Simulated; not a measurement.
```sh
dft run in.yaml --threads 2 --pin off --events-out ev --progress --plain --max-ram 4352MiB
```

```yaml
crystal:
  periodic: [false, false, false]
  atoms:
    - {symbol: Li, position_ang: [0.007374, 0.142644, -0.195055]}
    - {symbol: C, position_ang: [-2.298137, -1.140055, -0.887425]}
    - {symbol: O, position_ang: [1.549642, 0.825572, 0.517736]}
    - {symbol: H, position_ang: [-2.232876, -0.202303, -0.276808]}
    - {symbol: H, position_ang: [-1.263104, -1.460816, -1.174325]}
    - {symbol: H, position_ang: [1.630669, 1.574575, 1.119621]}
    - {symbol: H, position_ang: [2.449443, 0.515206, 0.363231]}
basis:
  gaussian: {orbitals: def2-TZVPP}
total_charge: 1
hamiltonian: {xc: pbe, dispersion: d4}
```

Describe the molecule in this file.

It has 7 atoms: 1 carbon, 4 hydrogen, 1 lithium and 1 oxygen (CH₄LiO⁺). Judged by distances it falls into 2 fragments: H2LiO, CH2. Coordination: 1 C bent; 1 O trigonal planar.

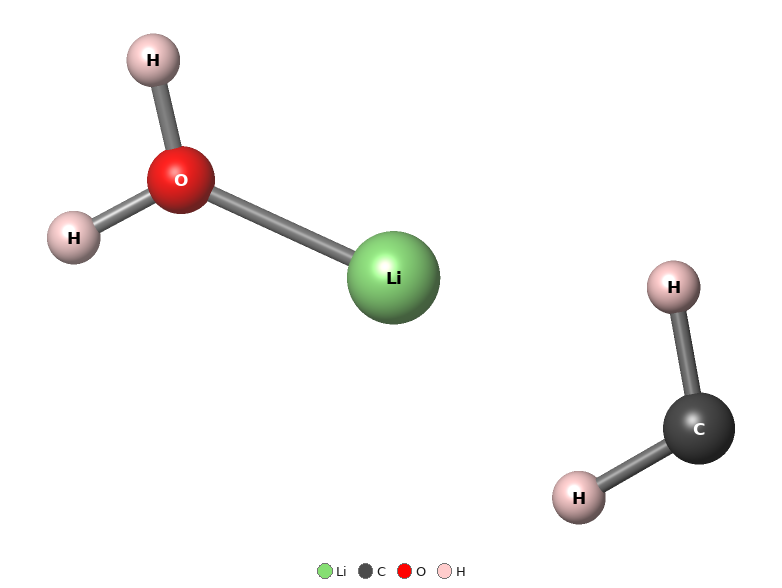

The PBE-D4/def2-TZVPP run behind this (7 atoms in its input) took 0.95 s (wall time) on 2 threads of Arm Neoverse V2. The host was shared, and the program was a development build.
